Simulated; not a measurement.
# Simulated STM of V monolayer on Hf(0001), started ferromagnetic, part 3 of 3

What would an STM show on V monolayer on Hf(0001), started ferromagnetic at several biases?

Plane-wave DFT, PBE, built-in PAW (the session's first sound run).

So far, absolute magnetization (μB): step 3 (band densities for the images) 5.74.

In doubt: warnings of the run leave room for a lower electronic state (step 4), so energies may not be the lowest and differences between runs may mislead.

## Step 4: Varying the input

Level of this step: plane-wave DFT, PBE, built-in PAW; Tersoff-Hamann images.

A run with a changed input: it repeats the earlier run that gave the images with kpoints.mp_grid.grid from [12, 24, 1] to [3, 6, 1]; its output block differs too.

Contents of input.yaml:

```yaml
crystal:
  lattice:
    - [6.4, 0.0, 0.0]
    - [1.6, 2.7712812921, 0.0]
    - [0.0, 0.0, 26.9338752]
  atoms:
    - { symbol: Hf, position: [0.0, 0.0, 0.3155877102] }
    - { symbol: Hf, position: [0.5, 0.0, 0.3155877102] }
    - { symbol: Hf, position: [0.33333333, 0.66666667, 0.4095660174] }
    - { symbol: Hf, position: [0.83333333, 0.66666667, 0.4095660174] }
    - { symbol: Hf, position: [-1.02e-08, 1.02e-08, 0.5036611093] }
    - { symbol: Hf, position: [0.4999999898, 1.02e-08, 0.5036611093] }
    - { symbol: Hf, position: [0.3333333131, 0.6666666869, 0.6016940558] }
    - { symbol: Hf, position: [0.8333333131, 0.6666666869, 0.6016940558] }
    - { symbol: V, position: [-1.77e-08, 1.77e-08, 0.6779653488], spin: 3.0 }
    - { symbol: V, position: [0.4999999823, 1.77e-08, 0.6779653488], spin: 3.0 }
magnetization:
  spin_polarized: true
kpoints:
  mp_grid: { grid: [3, 6, 1] }
hamiltonian:
  xc: pbe
scf:
  occupations: { method: fermi_dirac, width: 0.05 }
  convergence: { dr2_threshold: 1.0e-09 }
  n_extra_bands: 22
efield:
  axis: 3
  dipole_correction: true
  ramp_position: 0.97
  ramp_width: 0.06
output:
  band_densities: [{ e_range: [-0.4, 0] }, { e_range: [0, 0.4] }]
  write_potential: true
  write_density: true
  volumetric_format: npy
```

Launch:

```sh
$ dft run input.yaml --threads 4 --pin off --max-ram 6144MiB --backend cpu --events-out ev --progress --plain --runs-dir out
```

Numbers of over 12 decimals in the logs are rounded to 6 here.

The log of the run:

```text
[...]
Crystal: 10 atoms, lattice volume = 477.705 Å³
Basis set: ecut = 420 eV, 9399 PW (Γ)
Bands: 139, of which v1, the nominal top of the filled ones, is band 117 counted from 1 (116 counted from 0)
Symmetry: 4 space group operations
k-points: 8 of 18 (time reversal used)
[...]
Starting moments: Σ|m| = 6 μB on 2 of 10 sites
[...]
SCF iter   1: F=—  HF=-131595.031749 eV  |F-HF|=—  |Δ(HF+E_count)|=         —  Δρ=2.82e-2 (↑2.82e-2 ↓2.31e-2)  dr2=9.48e1  dr2_m=1.66e0  M=3.954 μB ∫|m|=4.491 μB  β_m=0.88  ethr=3.10e-3  p=-0.000 e·Å  D=-4.16e-7 V/Å  ΔV_dip=0.00 eV  dr2_dipole=2.30e1  V_vac-E_F(+/−)=6.76/6.76 eV  ⟨swp⟩=7.1  Hψ=7297  notcnv=0  defer=2
[...]
SCF iter  22: F=-131590.144208 eV  HF=-131590.144208 eV  |F-HF|=1.54e-9  |Δ(HF+E_count)|=  3.20e-10  Δρ=1.72e-7 (↑1.72e-7 ↓1.57e-7)  dr2=8.93e-10  dr2_m=9.38e-11  M=3.428 μB ∫|m|=6.659 μB  ethr=1.00e-12  p=0.082 e·Å  D=3.11e-2 V/Å  ΔV_dip=-0.84 eV  dr2_dipole=1.57e-10  V_vac-E_F(+/−)=3.48/4.32 eV  ⟨swp⟩=11.5  Hψ=7903  notcnv=0
SCF 1 converged in 22 iterations: F = -131590.144208 eV  dr2 = 8.93e-10
[...]
SCF converged after 22 iterations
Magnetization: 3.4278 μB (118.7139 up, 115.2861 down)
Absolute magnetization: 6.6729 μB (∫|ρ↑−ρ↓|, with the PAW one-centre terms)
[...]
Per-site moments (μB) at R_I (Å): [(-0.253946, 1.292666), (-0.253946, 1.292666), (0.00276365, 1.292666), (0.00276365, 1.292666), (0.026136, 1.293715), (0.026136, 1.293715), (-0.070027, 1.139681), (-0.070027, 1.139681), (1.925963, 1.139681), (1.925963, 1.139681)]
Free energy (F): -131590.144208 eV
[...]
Internal energy: -131590.064866 eV  (E = F + TS)
E sigma→0 (E₀):  -131590.104537 eV
Entropy (-TS):   -0.079342 eV (-7.934 meV/atom)
Fermi energy:    6.309771 eV
Dipole field:    D = 0.031104 V/Å  (p = 0.082113 e·Å, saw-weighted, corrected)
Work function:   Φ+ = 3.4814 eV   Φ− = 4.3192 eV
[...]
--- Band table (eV; the first three rows and the last of 16) ---
  k-point 0 ↑: bands = [... 113 lower, 5.8212, 5.9122, 6.1541, 6.1541, 6.4579, 6.6463, 6.7769, 6.8763, ... 18 higher]
  k-point 1 ↑: bands = [... 113 lower, 5.8525, 5.9018, 5.9123, 6.0771, 6.2476, 6.3862, 6.3869, 6.5451, ... 18 higher]
  k-point 2 ↑: bands = [... 113 lower, 5.5926, 5.6047, 5.6564, 5.8525, 5.8873, 6.2476, 6.4781, 6.6310, ... 18 higher]
  k-point 7 ↓: bands = [... 113 lower, 5.6986, 5.8772, 5.8772, 6.5638, 6.5638, 6.8016, 6.8016, 7.0352, ... 18 higher]
--- Band densities, each state counted as filled ---
  window                                       electrons  max residual (eV)  cut levels
  e_range: [-0.4, 0]                 2.388889 + 2.000000             1.6e-6           0
  e_range: [0, 0.4]                  3.333333 + 1.888889             5.1e-6           0
```

Run time: 38 s. Hardware: 4 threads of Intel Xeon 6975P-C (Granite Rapids), shared host; peak memory 2.2 GiB.

```tsv
quantity	this run	earlier run	difference
work function, upper face (eV)	3.481	3.507	-0.025
work function, lower face (eV)	4.319	4.373	-0.054
dipole along the normal (e·Å)	0.08211	0.08489	-0.0028
total moment (μB)	3.428	4.246	-0.82
decay constant at -0.4 V (Å⁻¹)	0.9603	0.9841	-0.024
corrugation at -0.4 V, setpoint from 3 Å (Å)	0.06380	0.1049	-0.041
corrugation at -0.4 V, setpoint from 3 Å, polarised tip (Å)	0.1407	0.09698	0.044
decay constant at +0.4 V (Å⁻¹)	0.8905	0.9212	-0.031
corrugation at +0.4 V, setpoint from 3 Å (Å)	0.1271	0.09420	0.033
```

What moves beyond 0.01 in its unit (for the dipole 0.5 % and 5e-5 e·Å, for corrugations under 0.1 Å a tenth of their size): total moment (-0.818 μB), dipole along the normal (-0.00278 e·Å), work function, lower face (-0.0537 eV), corrugation at -0.4 V, setpoint from 3 Å, polarised tip (+0.0438 Å) and corrugation at -0.4 V, setpoint from 3 Å (-0.0411 Å), among others.

The change shows in the results, which are not taken further.

## Step 5: Varying the input

Another changed input: it repeats the earlier run that gave the images with scf.occupations.width from 0.05 removed, scf.occupations.method from fermi_dirac to tetrahedron_uncorrected and scf.n_extra_bands from 22 to 8; its output block differs too.

input.yaml: that of step 4 with these lines changed.

```diff
@@ -19,3 +19,3 @@
 kpoints:
-  mp_grid: { grid: [3, 6, 1] }
+  mp_grid: { grid: [12, 24, 1] }
 hamiltonian:
@@ -23,5 +23,5 @@
 scf:
-  occupations: { method: fermi_dirac, width: 0.05 }
+  occupations: { method: tetrahedron_uncorrected }
   convergence: { dr2_threshold: 1.0e-09 }
-  n_extra_bands: 22
+  n_extra_bands: 8
 efield:
```

The log of the run:

```text
[...]
Crystal: 10 atoms, lattice volume = 477.705 Å³
Basis set: ecut = 420 eV, 9399 PW (Γ)
Bands: 125, of which v1, the nominal top of the filled ones, is band 117 counted from 1 (116 counted from 0)
Symmetry: 4 space group operations
k-points: 85 of 288 (time reversal used)
[...]
Starting moments: Σ|m| = 6 μB on 2 of 10 sites
[...]
SCF iter   1: F=—  HF=-131594.986854 eV  |F-HF|=—  |Δ(HF+E_count)|=         —  Δρ=2.98e-2 (↑2.01e-2 ↓2.98e-2)  dr2=1.71e2  dr2_m=5.16e-1  M=5.472 μB ∫|m|=6.300 μB  β_m=0.30  ethr=3.10e-3  p=-0.000 e·Å  D=-4.16e-7 V/Å  ΔV_dip=0.00 eV  dr2_dipole=8.96e1  V_vac-E_F(+/−)=6.97/6.97 eV  ⟨swp⟩=6.4  Hψ=72171  notcnv=0
[...]
SCF iter  10: F=—  HF=-131590.088456 eV  |F-HF|=—  |Δ(HF+E_count)|=   1.66e-2  Δρ=3.92e-3 (↑3.76e-3 ↓3.92e-3)  dr2=3.93e-2  dr2_m=6.21e-2  M=4.678 μB ∫|m|=5.870 μB  β_m=1.20  ethr=3.20e-5  p=0.171 e·Å  D=6.49e-2 V/Å  ΔV_dip=-1.75 eV  dr2_dipole=4.19e-2  V_vac-E_F(+/−)=3.53/5.27 eV  ⟨swp⟩=4.3  Hψ=27154  notcnv=0  defer=405
[...]
spin-set hold released at iteration 10 (site moments contracting): the magnetisation degrees of freedom join the quasi-Newton model from the next iteration; the mixer history was flushed
SCF iter  11: F=—  HF=-131591.206488 eV  |F-HF|=—  |Δ(HF+E_count)|=    1.12e0  Δρ=3.29e-2 (↑3.29e-2 ↓9.16e-3)  dr2=1.84e2  dr2_m=8.63e-1  M=2.893 μB ∫|m|=4.291 μB  β_m=1.20  ethr=1.68e-5  p=0.030 e·Å  D=1.15e-2 V/Å  ΔV_dip=-0.31 eV  dr2_dipole=1.21e2  V_vac-E_F(+/−)=4.02/4.32 eV  ⟨swp⟩=11.8  Hψ=87512  notcnv=0  defer=487  κ⁻¹=1.0e0(r=1)
[...]
SCF iter  33: F=-131590.130342 eV  HF=-131590.130342 eV  |F-HF|=1.16e-10  |Δ(HF+E_count)|=   1.83e-9  Δρ=4.74e-8 (↑4.74e-8 ↓2.37e-8)  dr2=3.18e-11  dr2_m=3.61e-12  M=4.863 μB ∫|m|=5.868 μB  ethr=1.00e-12  p=0.086 e·Å  D=3.28e-2 V/Å  ΔV_dip=-0.88 eV  dr2_dipole=7.89e-12  V_vac-E_F(+/−)=3.52/4.40 eV  ⟨swp⟩=2.1  Hψ=41935  notcnv=0
SCF 1 converged in 33 iterations: F = -131590.130342 eV  dr2 = 3.18e-11
[...]
this state was not tested for a lower state beside it, because the mixer in use, unlike msr1, does not test its closes by its own steps (another_mixer; see scf.mixing.algorithm and scf.lower_state_search)
[...]
SCF converged after 33 iterations
[...]
Magnetization: 4.8634 μB (119.4317 up, 114.5683 down)
Absolute magnetization: 5.8798 μB (∫|ρ↑−ρ↓|, with the PAW one-centre terms)
[...]
Per-site moments (μB) at R_I (Å): [(0.065164, 1.292666), (0.065164, 1.292666), (-0.025141, 1.292666), (-0.025141, 1.292666), (0.026576, 1.293715), (0.026576, 1.293715), (-0.063999, 1.139681), (-0.063999, 1.139681), (1.947289, 1.139681), (1.947289, 1.139681)]
Free energy (F): -131590.130342 eV
[...]
Internal energy: -131590.130320 eV  (E = F + TS)
E sigma→0 (E₀):  -131590.130342 eV
Entropy (-TS):   -0.000022 eV (-0.002 meV/atom)
Fermi energy:    6.262525 eV
Dipole field:    D = 0.032768 V/Å  (p = 0.086506 e·Å, saw-weighted, corrected)
Work function:   Φ+ = 3.5222 eV   Φ− = 4.4048 eV
[...]
--- Band table (eV; the first three rows and the last of 170) ---
  k-point 0 ↑: bands = [... 113 lower, 5.8013, 5.8936, 6.1354, 6.1355, 6.1399, 6.5318, 6.6030, 6.7180, ... 4 higher]
  k-point 1 ↑: bands = [... 113 lower, 5.8284, 5.8864, 6.1008, 6.1492, 6.1540, 6.5139, 6.5886, 6.6774, ... 4 higher]
  k-point 2 ↑: bands = [... 113 lower, 5.8240, 5.8588, 6.0471, 6.1812, 6.1908, 6.4542, 6.4627, 6.6540, ... 4 higher]
  k-point 84 ↓: bands = [... 113 lower, 5.6665, 5.9918, 5.9918, 6.3357, 6.3357, 6.6049, 6.6049, 6.7139, ... 4 higher]
--- Band densities, each state counted as filled ---
  window                                       electrons  max residual (eV)  cut levels
  e_range: [-0.4, 0]                 3.201389 + 2.677083             4.5e-6           0
  e_range: [0, 0.4]                  2.631944 + 2.368056             6.0e-6           0
```

The job ended after 11 min (4 threads; peak memory 5.6 GiB; 43 min of CPU time).

Numbers from this step:

* total moment: 4.863 μB
* work function, upper face: 3.522 eV
* work function, lower face: 4.405 eV
* dipole along the normal: 0.08651 e·Å
* decay constant at -0.4 V: 0.9887 Å⁻¹
* decay constant at +0.4 V: 0.8939 Å⁻¹
* step between the vacuum levels: -0.8826 eV

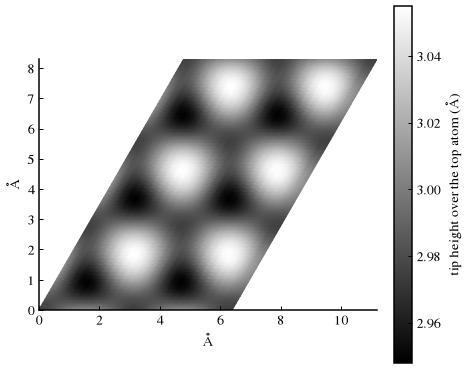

Tip height over the top atom over a1 and a2. Constant current at the density 1.827e-04 e/Å^3, sample bias -0.4 V. The cell is repeated, with its origin at the lower left corner.

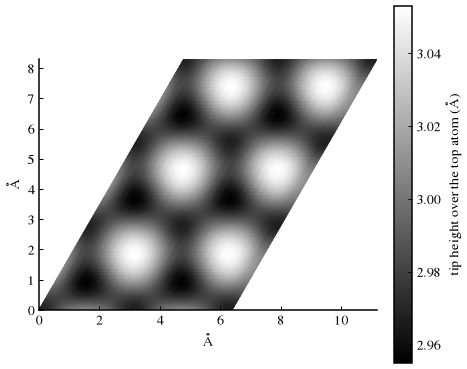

Tip height over the top atom over a1 and a2. Constant current at the density 1.772e-04 e/Å^3, sample bias -0.4 V, tip polarisation 0.4 along the up spin. The cell is repeated, with its origin at the lower left corner.

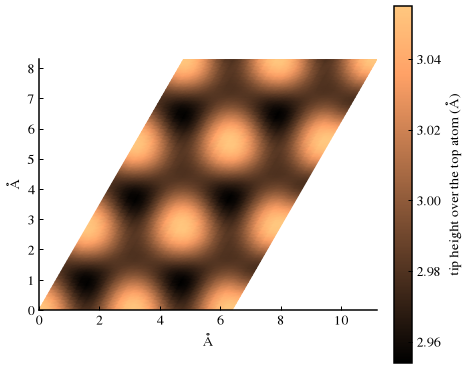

Tip height over the top atom over a1 and a2. Constant current at the density 3.669e-04 e/Å^3, sample bias +0.4 V. The cell is repeated, with its origin at the lower left corner.

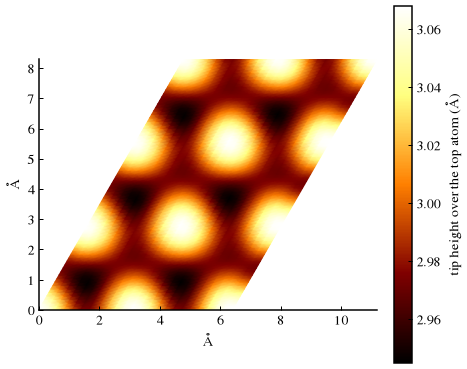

Tip height over the top atom over a1 and a2. Constant current at the density 3.789e-04 e/Å^3, sample bias +0.4 V, tip polarisation 0.4 along the up spin. The cell is repeated, with its origin at the lower left corner.

Site moment by atom:

```tsv
atom	site moment (μB)
Hf1	0.07
Hf2	0.07
Hf3	-0.03
Hf4	-0.03
Hf5	0.03
Hf6	0.03
Hf7	-0.06
Hf8	-0.06
V9	1.95
V10	1.95
```

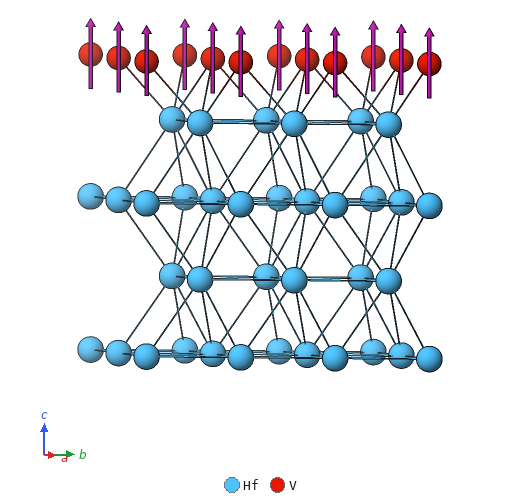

Site moment as arrows, the longest 1.95 μB. Up and down stand for the sign. Arrows give size and sign along the axis of quantisation, drawn up and down the page. Bonds to atoms that aren't drawn are left out. 1×3×1 cells are drawn. Some periodic images of atoms are drawn too.

```tsv
quantity	this run	earlier run	difference
work function, upper face (eV)	3.522	3.507	0.015
work function, lower face (eV)	4.405	4.373	0.032
dipole along the normal (e·Å)	0.08651	0.08489	0.0016
total moment (μB)	4.863	4.246	0.62
decay constant at -0.4 V (Å⁻¹)	0.9887	0.9841	0.0046
corrugation at -0.4 V, setpoint from 3 Å (Å)	0.1083	0.1049	0.0034
corrugation at -0.4 V, setpoint from 3 Å, polarised tip (Å)	0.09890	0.09698	0.0019
decay constant at +0.4 V (Å⁻¹)	0.8939	0.9212	-0.027
corrugation at +0.4 V, setpoint from 3 Å (Å)	0.1019	0.09420	0.0077
```

What moves beyond 0.01 in its unit (for the dipole 0.5 % and 5e-5 e·Å, for corrugations under 0.1 Å a tenth of their size): total moment (+0.618 μB), dipole along the normal (+0.00161 e·Å), work function, lower face (+0.0318 eV), decay constant at +0.4 V (-0.0273 Å⁻¹) and work function, upper face (+0.0154 eV).

## Step 6: What came out

```yaml
work_function: 3.51 eV
filled_states_sample_bias_minus_0p05_v_setpoint_the_mean_density_at_3_a: corrugation 0.15 Å, highest over V
filled_states_sample_bias_minus_0p05_v_setpoint_the_mean_density_at_5_a: corrugation 0.0100 Å, too flat to name a site
filled_states_sample_bias_minus_0p4_v_setpoint_the_mean_density_at_3_a: corrugation 0.10 Å, highest over Hf
filled_states_sample_bias_minus_0p4_v_setpoint_the_mean_density_at_5_a: corrugation 0.010 Å, highest over Hf
filled_states_sample_bias_minus_1p2_v_setpoint_the_mean_density_at_3_a: corrugation 0.11 Å, highest over Hf
filled_states_sample_bias_minus_1p2_v_setpoint_the_mean_density_at_5_a: corrugation 0.019 Å, highest over Hf
empty_states_sample_bias_plus_0p05_v_setpoint_the_mean_density_at_3_a: corrugation 0.14 Å, highest over V
empty_states_sample_bias_plus_0p05_v_setpoint_the_mean_density_at_5_a: corrugation 0.010 Å, highest over V
empty_states_sample_bias_plus_0p4_v_setpoint_the_mean_density_at_3_a: corrugation 0.094 Å, highest over V
empty_states_sample_bias_plus_0p4_v_setpoint_the_mean_density_at_5_a: corrugation 0.0079 Å, too flat to name a site
empty_states_sample_bias_plus_1p2_v_setpoint_the_mean_density_at_3_a: corrugation 0.031 Å, highest over V
empty_states_sample_bias_plus_1p2_v_setpoint_the_mean_density_at_5_a: corrugation 0.0028 Å, too flat to name a site
```

**Reading.** The bright spots lie over V or, by bias and height, over Hf in the filled states and over V in the empty states, with corrugations from 0.0028 to 0.15 Å. Between 3 and 5 Å the density falls as exp(−2κz) with κ from 0.85 to 1.05 Å⁻¹, so the current drops by a factor of 5.5 to 8.1 per ångström. A spin-polarised tip changes the corrugation; over all biases run the largest change is from 0.031 to 0.065 Å. Windows of 0.1 eV or less hold few states of the mesh, so their images are sensitive to sampling. The Tersoff-Hamann model takes an s-wave tip and leaves out forces between tip and sample. The in-plane cell was held at the value typed in, not relaxed. The program found another magnetic order that lies lower in at least one run, so the order shown is not the ground state. Spin-orbit coupling is left out, which matters for the bands of elements this heavy. The program flags that a lower electronic or magnetic state may exist in some of these runs, so differences between them are in doubt.

[Logs are printed without paths, hosts, clocks, repeated set-up lines and the standing remarks that a program may print on its own settings, such as how far it seeks lower states.]

[Hosts, paths, dates, database ids (printed as entryN), source tags and the programs' standing remarks are cut or masked in the printed files.]
